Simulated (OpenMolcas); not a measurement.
## Multiconfigurational calculation, with input and output: Rn⁵⁺

- system: Rn⁵⁺.
- method: state-averaged SS-RASPT2, IPEA shift 0.25, imaginary shift 0.1 hartree, closed shells 5d 6s correlated, active space 1 electron in the shells 6p 6d 7s; RAS3 6d 7s with at most 1 electron, basis ANO-RCC, DKH2 scalar Hamiltonian, spin-orbit coupling by RASSI with atomic mean-field integrals (OpenMolcas)

The program's output (extracts):
```
--- CASPT2 ---
Orbital specifications:
      -----------------------

      Symmetry species                           1   2
                                                ag  au
      Frozen orbitals                           15  19
      Inactive orbitals                          6   0
      Active orbitals                            6   3
      Secondary orbitals                        65  50
      Deleted orbitals                           0   0
      Number of basis functions                 92  72
Type of calculation                        MS-CASPT2
      Fock operator                              state-specific
      IPEA shift                                 0.25
      Real shift                                 0.00
      Imaginary shift                            0.10
      The input orbitals will be transformed to quasi-canonical
Reference energy:      -23527.8431184968
      E2 (Non-variational):      -0.5027351649
      Shift correction:          -0.0001473500
      E2 (Variational):          -0.5028825148
      Total energy:          -23528.3460010116
      Residual norm:              0.0000003204
      Reference weight:           0.93171
      Contributions to the CASPT2 correlation energy
      Active & Virtual Only:          0.0000000000
      One Inactive Excited:          -0.0541466637
      Two Inactive Excited:          -0.4485885012
Reference energy:      -23527.8431184920
      E2 (Non-variational):      -0.5027351651
      Shift correction:          -0.0001473500
      E2 (Variational):          -0.5028825151
      Total energy:          -23528.3460010070
      Residual norm:              0.0000003204
      Reference weight:           0.93171
      Contributions to the CASPT2 correlation energy
      Active & Virtual Only:          0.0000000000
      One Inactive Excited:          -0.0541466639
      Two Inactive Excited:          -0.4485885012
::    CASPT2 Root  1     Total energy: -23528.34600101
::    CASPT2 Root  2     Total energy: -23528.34600101
::    CASPT2 Root  3     Total energy: -23528.34600101
::    MS-CASPT2 Root  1     Total energy: -23528.34600101
::    MS-CASPT2 Root  2     Total energy: -23528.34600101
::    MS-CASPT2 Root  3     Total energy: -23528.34600101
--- CASPT2 ---
Orbital specifications:
      -----------------------

      Symmetry species                           1   2
                                                ag  au
      Frozen orbitals                           15  19
      Inactive orbitals                          6   0
      Active orbitals                            6   3
      Secondary orbitals                        65  50
      Deleted orbitals                           0   0
      Number of basis functions                 92  72
Type of calculation                        MS-CASPT2
      Fock operator                              state-specific
      IPEA shift                                 0.25
      Real shift                                 0.00
      Imaginary shift                            0.10
      The input orbitals will be transformed to quasi-canonical
Reference energy:      -23527.0889844690
      E2 (Non-variational):      -0.5268767160
      Shift correction:          -0.0006953068
      E2 (Variational):          -0.5275720228
      Total energy:          -23527.6165564917
      Residual norm:              0.0000000271
      Reference weight:           0.90254
      Contributions to the CASPT2 correlation energy
      Active & Virtual Only:         -0.0000000001
      One Inactive Excited:          -0.0587995582
      Two Inactive Excited:          -0.4680771577
Reference energy:      -23527.0889844690
      E2 (Non-variational):      -0.5268672840
      Shift correction:          -0.0006948480
      E2 (Variational):          -0.5275621320
      Total energy:          -23527.6165466010
      Residual norm:              0.0000000263
      Reference weight:           0.90255
      Contributions to the CASPT2 correlation energy
      Active & Virtual Only:         -0.0000000001
      One Inactive Excited:          -0.0587882852
      Two Inactive Excited:          -0.4680789988
::    CASPT2 Root  1     Total energy: -23527.61655649
::    CASPT2 Root  2     Total energy: -23527.61654660
::    CASPT2 Root  3     Total energy: -23527.61584574
::    CASPT2 Root  4     Total energy: -23527.61654955
::    CASPT2 Root  5     Total energy: -23527.61654647
::    CASPT2 Root  6     Total energy: -23527.50064875
::    MS-CASPT2 Root  1     Total energy: -23527.61655914
::    MS-CASPT2 Root  2     Total energy: -23527.61655073
::    MS-CASPT2 Root  3     Total energy: -23527.61654497
::    MS-CASPT2 Root  4     Total energy: -23527.61654431
::    MS-CASPT2 Root  5     Total energy: -23527.61584575
::    MS-CASPT2 Root  6     Total energy: -23527.50064870
```

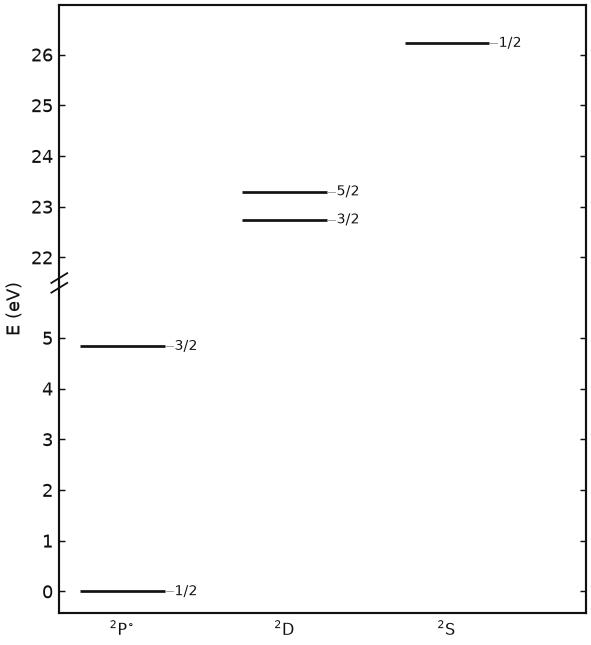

Fig. 1: Level diagram of Rn VI (Rn⁵⁺). The lowest level is 6p ²P°₁/₂. The first excited level, 6p ²P°₃/₂, lies at 4.84 eV. Among those computed, the lowest level of opposite parity, 6d ²D₃/₂, is at 22.7 eV. The leading LS term holds 100 % of a level on average. The ground level has g = 0.666. Spin-orbit coupling puts the ground level 3.22 eV below the lowest spin-free term.

```tsv
Configuration	Level	E (eV)	Landé g
6p	²P°₁/₂	0	0.666
6p	²P°₃/₂	4.836	1.334
6d	²D₃/₂	22.75	0.800
6d	²D₅/₂	23.30	1.200
7s	²S₁/₂	26.23	2.002
```

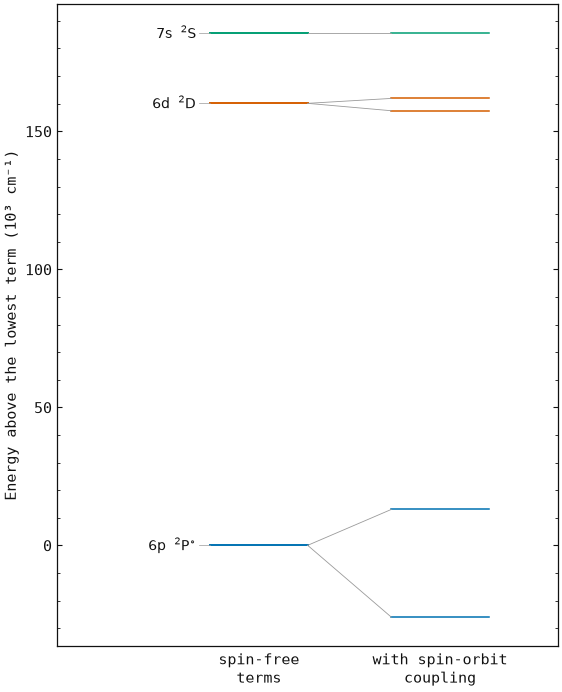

Fig. 2: Terms of Rn⁵⁺ without and with spin-orbit coupling; the J values are left off. 6p ²P° (at 0) splits over 39,000 cm⁻¹ into J = 1/2, 3/2 from the bottom up (normal); 6d ²D (at 160,000 cm⁻¹) splits over 4,460 cm⁻¹ into J = 3/2, 5/2 from the bottom up (normal); 7s ²S (at 186,000 cm⁻¹) gives the one level J = 1/2. The ground level lies 26,000 cm⁻¹ below the lowest term.

Input:
```
&GATEWAY
Coord
1

Rn 0.0 0.0 0.0
Basis=ANO-RCC
Group=XYZ
NoMove
AngMom=0.0 0.0 0.0
AMFI
&SEWARD
&RASSCF
FileOrb=start.orb
Symmetry=2
Spin=2
nActEl=1 0 1
Inactive=21 19
Ras2=0 3
Ras3=6 0
CIRoot=3 3 1
SDav=3
CIMx=300
Iter=120 100
PrWF=0.3
OrbListing=Nothing
MaxOrb=0
Thrs=2.0e-7 1.0e-1 5.0e-4
Atom
>>> COPY $Project.JobIph JOB001
&RASSCF
FileOrb=start.orb
Symmetry=1
Spin=2
nActEl=1 0 1
Inactive=21 19
Ras2=0 3
Ras3=6 0
CIRoot=6 6 1
SDav=6
CIMx=300
Iter=120 100
PrWF=0.3
OrbListing=Nothing
MaxOrb=0
Thrs=2.0e-7 1.0e-1 5.0e-4
Atom
>>> COPY $Project.JobIph JOB002
&RASSI
NrOfJobIphs=2 3 6
1 2 3
1 2 3 4 5 6
IphNames
JOB001
JOB002
EJob
SpinOrbit
DIPRint=1.0
SOCoupling=1000.0
Subsets=2
MEES
Property=10
'ANGMOM' 1 'ANGMOM' 2 'ANGMOM' 3 'MLTPL  1' 1 'MLTPL  1' 2 'MLTPL  1' 3
'AMFI' 1 'AMFI' 2 'AMFI' 3 'MLTPL  2' 6
SOProperty=3
'ANGMOM' 1 'ANGMOM' 2 'ANGMOM' 3
>>> COPY JOB001 $Project.JobIph
&CASPT2
Multistate=3 1 2 3
Frozen=15 19
IPEA=0.25
Imaginary=0.1
MaxIter=60
WThr=0.0 0.3 0.05
PrWF=0.5
NoMix
>>> COPY JOB002 $Project.JobIph
&CASPT2
Multistate=6 1 2 3 4 5 6
Frozen=15 19
IPEA=0.25
Imaginary=0.1
MaxIter=60
WThr=0.0 0.3 0.05
PrWF=0.5
NoMix
```

The file start.orb holds starting orbitals from an earlier step. A driver script formed the levels outside the program, from RASSI's spin-orbit matrix and the CASPT2 energies (for multi-state variants, the effective Hamiltonian), averaged over the components of each term or state. The log and the time are those of the CASPT2 step.

Summary:

- outcome: converged
- lowest level: 6p ²P°₁/₂
- first excited level: 6p ²P°₃/₂, 39,005 cm⁻¹
- energy of the lowest spin-free term: −23528.34600 hartree
- energy of the lowest spin-orbit level: −23528.46448 hartree
- CASPT2 correlation energy: −0.5029 hartree
- largest spread among components of a term: 156.0 cm⁻¹
- lowest reference weight: 0.903
- hardware: 1 CPU thread, shared host
- wall time: 16 s

Notes:

The components of ²D, which symmetry makes degenerate, are split by 156 cm⁻¹ in CASPT2. This is an artefact; the levels of such states rest on averages and are uncertain by about as much. The run is of multi-state type; this report uses its single-state energies. Caveats: spin-orbit splittings of 6p ions too small; only configurations of the active space are included.
